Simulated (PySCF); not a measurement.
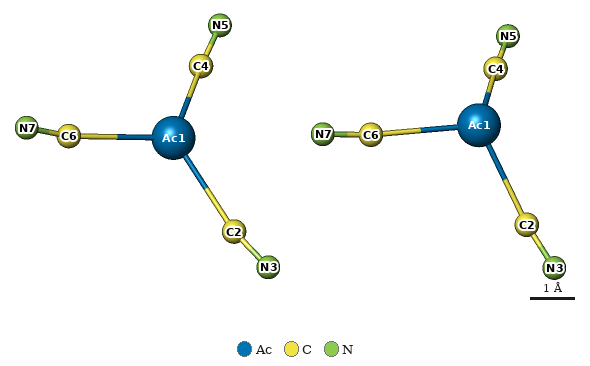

Two geometries of AcC3N3, drawn at one scale. One is the start of a relaxation, the other its converged end. Style: ball-and-stick. Shown at a tilt.

All numbers below come from RKS PBE, Ac Stuttgart RSC 1997 with ECP60, C def2-SVP, N def2-SVP; non-relativistic Hamiltonian with scalar-relativistic core potentials; density fitting in PySCF. Settings: symmetry kept (C3v).

Q: Which one is relaxed?

A: The right one is the relaxed one. The start is a saddle point found before, displaced along its imaginary mode. Ac1 moves most after the best rigid fit: 0.57 Å. Largest moves by element: Ac 0.57 Å, N 0.31 Å, C 0.17 Å. Near-neighbour distances that change, for instance: Ac1–C2 2.574 → 2.537 Å, C2–N3 1.198 → 1.181 Å. Bond angles that change, for instance: C2–Ac1–C4 118.7° → 110.8°, Ac1–C4–N5 163.7° → 169.2°. The energy falls by 10.7 kJ/mol in 14 geometry steps. Largest force component: 1.7 eV/Å at the start, 0.02 eV/Å at the end. The forces were under the threshold at step 12 (counted from 0), but the run went on from there.

The PySCF run behind this (7 atoms in its input) took 2 min of wall time on 4 threads of Arm Neoverse V1. The host was shared with other jobs.
